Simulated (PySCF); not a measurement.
# MnN₆H₁₈ (+2): ligand-field states

What do calculations give for the ligand-field states of MnN₆H₁₈ (+2)?

Programs: PySCF 2.14.0, with routines of our own; each step states its level. All values are computed. Atoms count from 0.

## 1. The system as given

25 atoms, charge 2, states of the metal's open shell are computed; geometry from: model geometry, bond lengths from ionic radii.

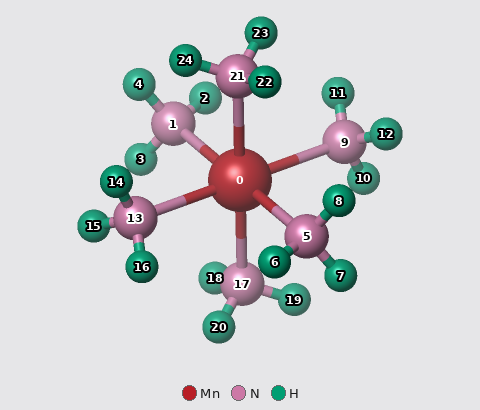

The starting geometry (manganese red, nitrogen pink, hydrogen teal); sticks join atoms by distance alone.

## 2. Ligand-field states: state-averaged CASSCF

The job: settings as JSON, then the geometry in Å.

```
{"job": {"kind": "lf", "basis": {"metal": "x2c-TZVPall", "ligand": "x2c-SVPall"}, "nevpt": true}, "charge": 2, "metal": "Mn", "open_shell": "d5"}
Mn     0.000000     0.000000     0.000000
N      0.000000     0.000000     2.260000
H      0.942357     0.000000     2.650337
H     -0.471179     0.816105     2.650337
H     -0.471179    -0.816105     2.650337
N      0.000000     0.000000    -2.260000
H     -0.942357     0.000000    -2.650337
H      0.471179     0.816105    -2.650337
H      0.471179    -0.816105    -2.650337
N      2.260000     0.000000     0.000000
H      2.650337     0.942357     0.000000
H      2.650337    -0.471179     0.816105
H      2.650337    -0.471179    -0.816105
N     -2.260000     0.000000     0.000000
H     -2.650337    -0.942357     0.000000
H     -2.650337     0.471179     0.816105
H     -2.650337     0.471179    -0.816105
N      0.000000     2.260000     0.000000
H      0.000000     2.650337     0.942357
H      0.816105     2.650337    -0.471179
H     -0.816105     2.650337    -0.471179
N     -0.000000    -2.260000     0.000000
H     -0.000000    -2.650337    -0.942357
H      0.816105    -2.650337     0.471179
H     -0.816105    -2.650337     0.471179
```

With the program's defaults for keys left out, this is: state-averaged CASSCF of the metal d shell, SC-NEVPT2 on the averaged canonical orbitals, state-interaction spin-orbit coupling.

On the command line:

```bash
$ OMP_NUM_THREADS=1 python lf_run.py task.json out
```

This one command runs all jobs of the session in turn.

Log:

```text
basis functions 222, electrons 83, active (5e, 5o)
stage 1: DIIS on the effective Fock matrix, level shift 0.30
cycle   1  E = -1493.1460751572  dE = -1.493e+03  max|g| = 7.469e-01
cycle   2  E = -1493.1601280252  dE = -1.405e-02  max|g| = 8.408e-01
cycle   3  E = -1493.7057771093  dE = -5.456e-01  max|g| = 7.078e-01
cycle   4  E = -1493.9100818058  dE = -2.043e-01  max|g| = 1.030e-01
cycle   5  E = -1493.9387797388  dE = -2.870e-02  max|g| = 4.089e-02
cycle   6  E = -1493.9443877851  dE = -5.608e-03  max|g| = 1.805e-02
cycle   7  E = -1493.9449563464  dE = -5.686e-04  max|g| = 1.897e-02
cycle   8  E = -1493.9455027372  dE = -5.464e-04  max|g| = 8.525e-03
cycle   9  E = -1493.9456256503  dE = -1.229e-04  max|g| = 3.142e-03
cycle  10  E = -1493.9456466610  dE = -2.101e-05  max|g| = 1.412e-03
cycle  11  E = -1493.9456516463  dE = -4.985e-06  max|g| = 1.056e-03
cycle  12  E = -1493.9456536315  dE = -1.985e-06  max|g| = 8.434e-04
cycle  13  E = -1493.9456544401  dE = -8.086e-07  max|g| = 4.427e-04
cycle  14  E = -1493.9456546594  dE = -2.193e-07  max|g| = 3.092e-04
cycle  15  E = -1493.9456547518  dE = -9.237e-08  max|g| = 1.889e-04
cycle  16  E = -1493.9456547890  dE = -3.722e-08  max|g| = 8.361e-05
cycle  17  E = -1493.9456547948  dE = -5.776e-09  max|g| = 6.306e-05
cycle  18  E = -1493.9456547978  dE = -3.044e-09  max|g| = 3.928e-05
cycle  19  E = -1493.9456547992  dE = -1.407e-09  max|g| = 2.515e-05
cycle  20  E = -1493.9456547998  dE = -5.618e-10  max|g| = 2.377e-05
cycle  21  E = -1493.9456548000  dE = -2.474e-10  max|g| = 1.513e-05
cycle  22  E = -1493.9456548001  dE = -1.232e-10  max|g| = 9.387e-06
converged average energy = -1493.9456548001

 mult deg   label        CASSCF/cm-1   NEVPT2/cm-1
   6   1   6Ag                 0.0           0.0
   4   2   4Eg             23309.3       17955.6
   4   1   4Ag             23349.4       18017.0
   2   2   2Eg             31139.0       22806.7
   2   1   2Ag             31204.9       22916.9
   4   2   4Eg             27900.1       23661.1
   4   1   4Ag             27926.3       23711.5
   4   1   4Ag             30023.4       27327.0
   4   2   4Eg             30055.4       27359.6
   4   1   4Ag             35046.1       29887.0
   4   2   4Eg             35054.0       29900.0
   2   1   2Ag             36798.4       31144.2
   2   2   2Eg             37258.8       31755.5
   2   1   2Ag             37291.4       31809.2
   2   1   2Ag             38487.6       32956.4
   2   2   2Eg             38511.2       32999.0
   4   2   4Eg             37572.7       32999.7
   2   2   2Eg             40146.6       35127.6
   4   1   4Ag             40556.4       37705.3
   4   2   4Eg             40566.8       37715.6
   2   1   2Ag             46149.7       38766.4
   2   2   2Eg             46186.2       38820.6
   2   2   2Eg             45216.5       39466.5
   2   1   2Ag             42673.1       39555.3
   2   2   2Eg             45141.2       40614.9
   2   1   2Ag             45156.5       40644.1
   2   2   2Eg             49845.9       43155.2
   2   1   2Ag             49861.5       43190.0
   4   1   4Ag             51281.7       44946.6
   2   1   2Ag             52599.9       45596.5
   4   2   4Eg             51326.8       45865.6
   4   1   4Ag             51353.6       45876.4
   2   2   2Eg             52744.0       46629.8
   2   1   2Ag             52040.8       46668.0
   2   2   2Eg             52048.6       46670.5
   2   1   2Ag             55087.3       47484.9
   2   2   2Eg             55083.9       47498.6
   2   1   2Ag             53270.4       49047.1
   2   2   2Eg             54778.2       49379.7
   2   1   2Ag             54803.0       49411.4
   4   1   4Ag             55192.1       50814.7
   4   2   4Eg             55205.3       50842.9
   2   2   2Eg             58107.5       53299.1
   2   2   2Eg             58643.5       53851.7
   2   1   2Ag             58669.6       53882.0
   2   1   2Ag             63118.6       53955.0
   2   2   2Eg             60401.8       54618.3
   2   1   2Ag             60411.4       54618.9
   2   1   2Ag             58887.5       54759.2
   2   2   2Eg             58917.9       54790.3
   2   1   2Ag             61074.5       54887.7
   2   1   2Ag             65971.6       63230.3
   2   2   2Eg             66021.7       63292.1
   2   2   2Eg             72895.6       64145.7
   2   1   2Ag             73919.8       65279.3
   2   2   2Eg             73927.2       65284.1
   2   2   2Eg             78363.3       68143.9
   2   1   2Ag             80297.7       71024.2
   2   2   2Eg             80300.0       71024.9
   2   1   2Ag             81900.2       73344.7

spin-orbit levels / cm-1
      0.01  x6  6Ag 1.00
  17896.15  x2  4Eg 0.92 4Ag 0.07
  17928.05  x2  4Eg 0.90 4Ag 0.10
  17935.71  x2  4Eg 0.72 4Ag 0.27
  17975.74  x2  4Eg 0.97 4Ag 0.03
  18023.61  x2  4Ag 0.90 4Eg 0.10
  18044.43  x2  4Ag 0.62 4Eg 0.37
  22534.93  x2  2Eg 0.74 2Ag 0.23
  22932.00  x2  2Eg 0.92 4Ag 0.05 4Eg 0.03
  22999.73  x2  2Ag 0.68 2Eg 0.21 4Eg 0.10
  23592.86  x2  4Eg 0.77 4Ag 0.21
  23697.48  x2  4Eg 0.88 2Ag 0.07
  23700.71  x2  4Eg 0.82 4Ag 0.12 2Eg 0.06
  23723.89  x2  4Eg 1.00
  23758.70  x2  4Ag 0.76 4Eg 0.24
  23759.74  x2  4Ag 0.83 4Eg 0.15
  27315.48  x2  4Ag 0.92 4Eg 0.08
  27315.79  x2  4Ag 0.92 4Eg 0.07
  27348.79  x2  4Eg 1.00
  27355.29  x2  4Eg 0.93 4Ag 0.07
  27355.87  x2  4Eg 0.93 4Ag 0.07
  27357.94  x2  4Eg 0.99
  29738.26  x2  4Eg 0.57 4Ag 0.43
  29739.03  x2  4Eg 0.57 4Ag 0.43
  29750.13  x2  4Eg 0.81 4Ag 0.18
  29994.04  x2  4Ag 0.57 4Eg 0.43
  30002.02  x2  4Eg 0.92 4Ag 0.07
  30095.47  x2  4Eg 0.66 4Ag 0.29 2Ag 0.05
```

Wall time 28 s (1 thread of Intel Xeon Platinum 8488C, shared host); peak memory 0.6 GiB.

From this job:

```csv
quantity,value
spin-orbit constant ζ,308 cm⁻¹
```

Powder susceptibility:

```csv
T (K),χT (cm³ K/mol),μ(eff)
2,4.385,5.92
5,4.385,5.92
10,4.385,5.92
20,4.385,5.92
30,4.385,5.92
50,4.385,5.92
75,4.385,5.92
100,4.385,5.92
150,4.385,5.92
200,4.385,5.92
250,4.385,5.92
300,4.385,5.92
```

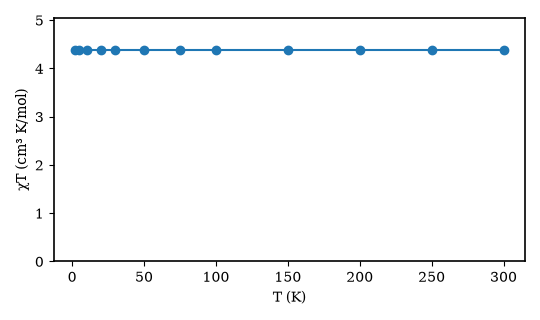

χT against temperature.

## 3. Ligand-field states: state-averaged CASSCF (bond length × 0.92)

The job: settings as JSON, then the geometry in Å.

```
{"job": {"kind": "lf", "basis": {"metal": "x2c-TZVPall", "ligand": "x2c-SVPall"}, "nevpt": true, "reuse": true}, "charge": 2, "metal": "Mn", "open_shell": "d5"}
Mn     0.000000     0.000000     0.000000
N      0.000000     0.000000     2.079200
H      0.942357     0.000000     2.469537
H     -0.471179     0.816105     2.469537
H     -0.471179    -0.816105     2.469537
N      0.000000     0.000000    -2.079200
H     -0.942357     0.000000    -2.469537
H      0.471179     0.816105    -2.469537
H      0.471179    -0.816105    -2.469537
N      2.079200     0.000000     0.000000
H      2.469537     0.942357     0.000000
H      2.469537    -0.471179     0.816105
H      2.469537    -0.471179    -0.816105
N     -2.079200     0.000000     0.000000
H     -2.469537    -0.942357     0.000000
H     -2.469537     0.471179     0.816105
H     -2.469537     0.471179    -0.816105
N      0.000000     2.079200     0.000000
H      0.000000     2.469537     0.942357
H      0.816105     2.469537    -0.471179
H     -0.816105     2.469537    -0.471179
N     -0.000000    -2.079200     0.000000
H     -0.000000    -2.469537    -0.942357
H      0.816105    -2.469537     0.471179
H     -0.816105    -2.469537     0.471179
```

Method: state-averaged CASSCF of the metal d shell, SC-NEVPT2 on the averaged canonical orbitals, state-interaction spin-orbit coupling.

Log:

```text
basis functions 222, electrons 83, active (5e, 5o)
start from the orbitals of the previous structure
stage 1: DIIS on the effective Fock matrix, level shift 0.30
cycle   1  E = -1488.0567523340  dE = -1.488e+03  max|g| = 5.048e+00
cycle   2  E = -1493.5064183180  dE = -5.450e+00  max|g| = 6.063e-01
cycle   3  E = -1493.7997783240  dE = -2.934e-01  max|g| = 2.201e-01
cycle   4  E = -1493.8584841909  dE = -5.871e-02  max|g| = 7.302e-02
cycle   5  E = -1493.8638691894  dE = -5.385e-03  max|g| = 2.696e-02
cycle   6  E = -1493.8657667965  dE = -1.898e-03  max|g| = 1.590e-02
cycle   7  E = -1493.8661220226  dE = -3.552e-04  max|g| = 8.545e-03
cycle   8  E = -1493.8662190973  dE = -9.707e-05  max|g| = 4.852e-03
cycle   9  E = -1493.8662428020  dE = -2.370e-05  max|g| = 2.545e-03
cycle  10  E = -1493.8662481088  dE = -5.307e-06  max|g| = 1.361e-03
cycle  11  E = -1493.8662494254  dE = -1.317e-06  max|g| = 7.121e-04
cycle  12  E = -1493.8662497832  dE = -3.577e-07  max|g| = 3.525e-04
cycle  13  E = -1493.8662498723  dE = -8.917e-08  max|g| = 1.739e-04
cycle  14  E = -1493.8662498946  dE = -2.229e-08  max|g| = 8.364e-05
cycle  15  E = -1493.8662499001  dE = -5.489e-09  max|g| = 4.006e-05
cycle  16  E = -1493.8662499014  dE = -1.243e-09  max|g| = 1.853e-05
cycle  17  E = -1493.8662499016  dE = -2.617e-10  max|g| = 8.585e-06
converged average energy = -1493.8662499016

 mult deg   label        CASSCF/cm-1   NEVPT2/cm-1
   6   1   6Ag                 0.0           0.0
   2   2   2Eg             19211.7        8087.8
   2   1   2Ag             19347.8        8324.9
   4   2   4Eg             16917.1       10226.5
   4   1   4Ag             17003.7       10359.6
   4   2   4Eg             23199.9       16632.8
   4   1   4Ag             23294.4       16780.3
   2   1   2Ag             30139.6       23033.2
   2   2   2Eg             30619.5       23603.7
   2   1   2Ag             30692.9       23721.9
   2   1   2Ag             32359.2       25108.7
   2   2   2Eg             32408.9       25196.3
   4   1   4Ag             29086.1       26340.2
   4   2   4Eg             29255.0       26467.9
   2   2   2Eg             34430.8       27126.1
   4   1   4Ag             32881.9       28292.9
   4   2   4Eg             32924.2       28346.2
   2   1   2Ag             40409.9       31631.0
   2   2   2Eg             40492.1       31746.2
   4   2   4Eg             36586.1       31929.4
   2   2   2Eg             42523.8       37097.5
   2   1   2Ag             41070.2       37371.0
   2   2   2Eg             45686.6       37453.9
   2   1   2Ag             45744.3       37478.2
   2   2   2Eg             43177.5       37765.7
   2   1   2Ag             43227.5       37898.2
   4   2   4Eg             42645.1       38850.0
   4   1   4Ag             42688.0       38924.4
   2   1   2Ag             48071.4       39575.2
   4   1   4Ag             50185.6       43592.1
   2   2   2Eg             50814.2       44609.6
   2   2   2Eg             50671.9       44717.4
   2   1   2Ag             52179.9       45142.6
   2   2   2Eg             52199.7       45173.8
   2   1   2Ag             50704.6       45180.0
   2   2   2Eg             53826.3       47802.9
   2   1   2Ag             53874.5       47830.4
   2   1   2Ag             53264.3       48137.4
   4   1   4Ag             52669.5       48867.7
   4   2   4Eg             52690.9       48941.3
   2   1   2Ag             60113.6       51222.7
   2   2   2Eg             58772.2       53084.0
   2   2   2Eg             59854.5       53945.5
   2   1   2Ag             59892.3       53992.7
   4   1   4Ag             59029.5       55748.7
   4   2   4Eg             59074.4       55820.8
   2   1   2Ag             60546.2       55877.6
   2   2   2Eg             60502.9       55928.9
   2   1   2Ag             63914.6       59532.1
   2   1   2Ag             63113.1       60270.6
   2   2   2Eg             63198.9       60380.9
   2   2   2Eg             72626.8       63976.2
   2   2   2Eg             76108.1       66385.6
   2   2   2Eg             74285.1       66712.3
   2   1   2Ag             74319.4       66912.1
   2   1   2Ag             73577.6       70808.0
   2   1   2Ag             79981.7       70894.8
   2   2   2Eg             79999.1       70917.0
   2   2   2Eg             73674.4       71045.5
   2   2   2Eg             83744.7       75656.2

spin-orbit levels / cm-1
      0.00  x2  6Ag 1.00
      0.08  x2  6Ag 1.00
      0.10  x2  6Ag 1.00
   7715.84  x2  2Eg 0.78 2Ag 0.18
   8209.89  x2  2Eg 0.97
   8382.42  x2  2Ag 0.78 2Eg 0.18
  10245.92  x2  4Eg 0.99
  10269.54  x2  4Eg 0.94 4Ag 0.04
  10298.38  x2  4Eg 0.98
  10311.98  x2  4Eg 0.97
  10399.72  x2  4Ag 0.95 4Eg 0.04
  10438.39  x2  4Ag 0.97
  16613.91  x2  4Eg 0.97 4Ag 0.03
  16637.29  x2  4Eg 0.98
  16653.52  x2  4Eg 0.97
  16672.48  x2  4Eg 1.00
  16800.18  x2  4Ag 0.97
  16800.31  x2  4Ag 0.95 4Eg 0.05
  23044.48  x2  2Ag 0.99
  23493.24  x2  2Eg 0.98
  23553.45  x2  2Eg 0.55 2Ag 0.43
  23809.76  x2  2Ag 0.55 2Eg 0.44
  25068.72  x2  2Ag 0.79 2Eg 0.16 4Eg 0.05
  25162.45  x2  2Eg 0.79 2Ag 0.17 4Eg 0.04
  25189.66  x2  2Eg 0.96
  26376.91  x2  4Ag 0.98
  26377.90  x2  4Ag 0.98
  26505.74  x2  4Eg 0.99
  26533.46  x2  4Eg 0.96
  26534.84  x2  4Eg 0.96
```

Wall time 22 s (1 thread of Intel Xeon Platinum 8488C, shared host); peak memory 0.6 GiB.

Key values:

```csv
quantity,value
spin-orbit constant ζ,304 cm⁻¹
```

Powder susceptibility:

```csv
T (K),χT (cm³ K/mol),μ(eff)
2,4.382,5.92
20,4.383,5.92
100,4.383,5.92
300,4.383,5.92
```

## 4. Ligand-field states: state-averaged CASSCF (bond length × 0.95)

The job: settings as JSON, then the geometry in Å.

```
{"job": {"kind": "lf", "basis": {"metal": "x2c-TZVPall", "ligand": "x2c-SVPall"}, "nevpt": true, "reuse": true}, "charge": 2, "metal": "Mn", "open_shell": "d5"}
Mn     0.000000     0.000000     0.000000
N      0.000000     0.000000     2.147000
H      0.942357     0.000000     2.537337
H     -0.471179     0.816105     2.537337
H     -0.471179    -0.816105     2.537337
N      0.000000     0.000000    -2.147000
H     -0.942357     0.000000    -2.537337
H      0.471179     0.816105    -2.537337
H      0.471179    -0.816105    -2.537337
N      2.147000     0.000000     0.000000
H      2.537337     0.942357     0.000000
H      2.537337    -0.471179     0.816105
H      2.537337    -0.471179    -0.816105
N     -2.147000     0.000000     0.000000
H     -2.537337    -0.942357     0.000000
H     -2.537337     0.471179     0.816105
H     -2.537337     0.471179    -0.816105
N      0.000000     2.147000     0.000000
H      0.000000     2.537337     0.942357
H      0.816105     2.537337    -0.471179
H     -0.816105     2.537337    -0.471179
N     -0.000000    -2.147000     0.000000
H     -0.000000    -2.537337    -0.942357
H      0.816105    -2.537337     0.471179
H     -0.816105    -2.537337     0.471179
```

Method: state-averaged CASSCF of the metal d shell, SC-NEVPT2 on the averaged canonical orbitals, state-interaction spin-orbit coupling.

Log:

```text
basis functions 222, electrons 83, active (5e, 5o)
start from the orbitals of the previous structure
stage 1: DIIS on the effective Fock matrix, level shift 0.30
cycle   1  E = -1492.6806261088  dE = -1.493e+03  max|g| = 2.581e+00
cycle   2  E = -1493.8444737890  dE = -1.164e+00  max|g| = 2.718e-01
cycle   3  E = -1493.8993952140  dE = -5.492e-02  max|g| = 6.945e-02
cycle   4  E = -1493.9048396808  dE = -5.444e-03  max|g| = 3.160e-02
cycle   5  E = -1493.9066212054  dE = -1.782e-03  max|g| = 1.502e-02
cycle   6  E = -1493.9068705665  dE = -2.494e-04  max|g| = 6.644e-03
cycle   7  E = -1493.9069315696  dE = -6.100e-05  max|g| = 3.772e-03
cycle   8  E = -1493.9069496541  dE = -1.808e-05  max|g| = 2.059e-03
cycle   9  E = -1493.9069531782  dE = -3.524e-06  max|g| = 1.106e-03
cycle  10  E = -1493.9069539251  dE = -7.469e-07  max|g| = 5.785e-04
cycle  11  E = -1493.9069541066  dE = -1.815e-07  max|g| = 2.963e-04
cycle  12  E = -1493.9069541487  dE = -4.207e-08  max|g| = 1.475e-04
cycle  13  E = -1493.9069541590  dE = -1.028e-08  max|g| = 7.518e-05
cycle  14  E = -1493.9069541625  dE = -3.545e-09  max|g| = 3.668e-05
cycle  15  E = -1493.9069541634  dE = -9.181e-10  max|g| = 1.751e-05
cycle  16  E = -1493.9069541636  dE = -1.992e-10  max|g| = 8.315e-06
converged average energy = -1493.9069541636

 mult deg   label        CASSCF/cm-1   NEVPT2/cm-1
   6   1   6Ag                 0.0           0.0
   4   2   4Eg             19730.8       13599.3
   4   1   4Ag             19796.9       13701.0
   2   2   2Eg             24475.6       14520.9
   2   1   2Ag             24581.5       14702.0
   4   2   4Eg             25465.1       19899.3
   4   1   4Ag             25527.5       20004.3
   2   1   2Ag             33082.6       26574.7
   4   1   4Ag             29501.8       26771.7
   4   2   4Eg             29604.3       26854.4
   2   2   2Eg             33570.6       27175.8
   2   1   2Ag             33625.9       27265.6
   2   1   2Ag             35113.2       28561.4
   2   2   2Eg             35151.8       28629.8
   4   1   4Ag             33698.3       28838.5
   4   2   4Eg             33724.1       28875.6
   2   2   2Eg             37091.6       30664.5
   4   2   4Eg             37022.6       32397.5
   2   1   2Ag             43000.2       34826.0
   2   2   2Eg             43057.7       34921.9
   2   2   2Eg             43635.1       38216.0
   2   1   2Ag             41827.4       38472.7
   4   2   4Eg             41987.6       38764.4
   4   1   4Ag             41997.7       38793.0
   2   2   2Eg             47650.1       39652.4
   2   2   2Eg             44165.6       39653.5
   2   1   2Ag             44190.3       39694.0
   2   1   2Ag             47695.5       39726.2
   2   1   2Ag             50187.0       42286.5
   4   1   4Ag             50684.3       44195.7
   2   2   2Eg             51679.4       45286.4
   2   2   2Eg             51289.5       45801.4
   2   1   2Ag             51281.3       45820.0
   2   1   2Ag             53319.5       45878.7
   2   2   2Eg             53325.4       45899.7
   4   1   4Ag             51824.2       47145.4
   4   2   4Eg             51814.1       47170.5
   2   2   2Eg             54310.1       48503.3
   2   1   2Ag             54347.1       48526.4
   2   1   2Ag             53443.0       48727.6
   2   1   2Ag             61351.4       52231.0
   2   2   2Eg             58669.2       53496.2
   4   1   4Ag             57269.0       53531.9
   4   2   4Eg             57299.0       53583.8
   2   2   2Eg             59860.4       54385.6
   2   1   2Ag             59873.5       54444.1
   2   2   2Eg             59702.1       55239.5
   2   1   2Ag             59735.7       55268.2
   2   1   2Ag             62459.2       57294.0
   2   1   2Ag             61484.9       57792.5
   2   2   2Eg             61534.1       57898.2
   2   2   2Eg             72760.8       64316.1
   2   2   2Eg             74050.9       65640.2
   2   1   2Ag             74051.1       65661.8
   2   2   2Eg             76879.6       66519.3
   2   1   2Ag             70415.3       68117.6
   2   2   2Eg             70486.9       68206.5
   2   1   2Ag             80051.3       70884.7
   2   2   2Eg             80059.4       70893.2
   2   1   2Ag             82836.2       74646.0

spin-orbit levels / cm-1
      0.00  x2  6Ag 1.00
      0.03  x4  6Ag 1.00
  13335.62  x2  4Eg 0.64 2Eg 0.18 4Ag 0.13
  13512.47  x2  4Eg 0.81 4Ag 0.11 2Eg 0.07
  13531.52  x2  4Eg 0.70 4Ag 0.24 2Ag 0.05
  13621.39  x2  4Eg 0.99
  13701.17  x2  4Ag 0.85 4Eg 0.14
  13713.90  x2  4Ag 0.52 4Eg 0.47
  14498.81  x2  2Eg 0.64 4Eg 0.16 2Ag 0.12
  14788.23  x2  2Eg 0.92 4Eg 0.05
  14913.98  x2  2Ag 0.76 2Eg 0.17 4Ag 0.04
  19849.54  x2  4Eg 0.90 4Ag 0.09
  19890.76  x2  4Eg 0.97 4Ag 0.03
  19913.87  x2  4Eg 0.90 4Ag 0.10
  19950.91  x2  4Eg 1.00
  20028.66  x2  4Ag 0.90 4Eg 0.10
  20032.86  x2  4Ag 0.87 4Eg 0.13
  26566.54  x2  2Ag 0.96
  26596.63  x2  4Ag 0.57 2Eg 0.28 4Eg 0.15
  26610.00  x2  4Ag 0.58 4Eg 0.15 2Ag 0.14
  26778.41  x2  4Eg 0.86 2Eg 0.09 2Ag 0.04
  26806.61  x2  4Eg 0.97
  26821.51  x2  4Eg 0.73 4Ag 0.25
  26822.71  x2  4Eg 0.74 4Ag 0.24
  27295.06  x2  2Eg 0.71 4Ag 0.18 4Eg 0.11
  27329.60  x2  2Eg 0.44 2Ag 0.30 4Ag 0.16
  27470.06  x2  2Ag 0.50 2Eg 0.37 4Eg 0.12
  28617.47  x2  2Ag 0.96
  28677.24  x2  2Eg 0.97
```

It took 21 s on 1 thread of Intel Xeon Platinum 8488C, shared host; peak memory 0.6 GiB.

In short:

```csv
quantity,value
spin-orbit constant ζ,306 cm⁻¹
```

Powder susceptibility:

```csv
T (K),χT (cm³ K/mol),μ(eff)
2,4.385,5.92
20,4.385,5.92
100,4.385,5.92
300,4.385,5.92
```

(Continued in part 2 of 3.)
